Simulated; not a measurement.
A ladder of methods for CH2NP (SMILES NC#P)

CH2NP: 5 atoms, total charge 0, spin state singlet. SMILES: `NC#P`. Geometry: relaxed at GFN2-xTB.

| atom | x (Å) | y (Å) | z (Å) |
| --- | --- | --- | --- |
| N | -0.2497 | 0.4788 | -0.3770 |
| C | 0.3941 | -0.4798 | 0.2710 |
| P | 1.2234 | -1.5949 | 0.9756 |
| H | -1.0463 | 0.2136 | -0.9390 |
| H | -0.3215 | 1.3823 | 0.0694 |

Each level gives the energy change with the C2–P3 bond stretched from 1.558 to 1.948 Å (eV). The values are calculated.

```tsv
level	kind	program	value (eV)	less FCI/STO-3G	CPU time (all runs)
SVWN5/STO-3G (restricted)	LDA	unnamed code	3.01	+0.32	1.2 s
revPBE/STO-3G (restricted)	GGA	unnamed code	2.77	+0.08	1.9 s
r2SCAN/STO-3G (restricted)	meta-GGA	unnamed code	3.11	+0.42	4.4 s
BHLYP/STO-3G (restricted)	global hybrid	unnamed code	3.64	+0.95	1.9 s
CAM-B3LYP/STO-3G (restricted)	range-separated hybrid	unnamed code	3.47	+0.78	2.2 s
wB97X/STO-3G (restricted)	range-separated hybrid	unnamed code	3.64	+0.95	8.4 s
RPA@PBE/STO-3G (restricted)	RPA	unnamed code	2.70	+0.01	2.8 s
MP2/STO-3G (restricted)	perturbation theory	unnamed code	4.57	+1.88	0.28 s
CCSD/STO-3G (restricted)	coupled cluster or CI	unnamed code	2.92	+0.23	0.32 s
FCI/STO-3G	exact in the basis	unnamed code	2.69	0.00	1.7 min
```

FCI/STO-3G is exact within its basis and frozen core, so for wave-function methods in that basis the difference is their error; functionals converge differently with the basis, so for them it is only a difference. The first shape isn't each level's own minimum. The values span 2.69 to 4.57 eV. All rows use very small basis sets, so none should be taken for the real molecule's value. CPU times are rough (shared hosts).

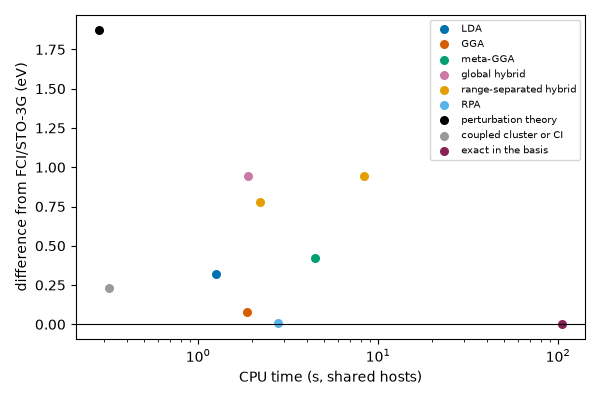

Difference from FCI/STO-3G against processor time, one point a level.

Hardware used for the timed runs behind this: one thread of Arm Neoverse V2. The machines were shared, and the program was a development build.
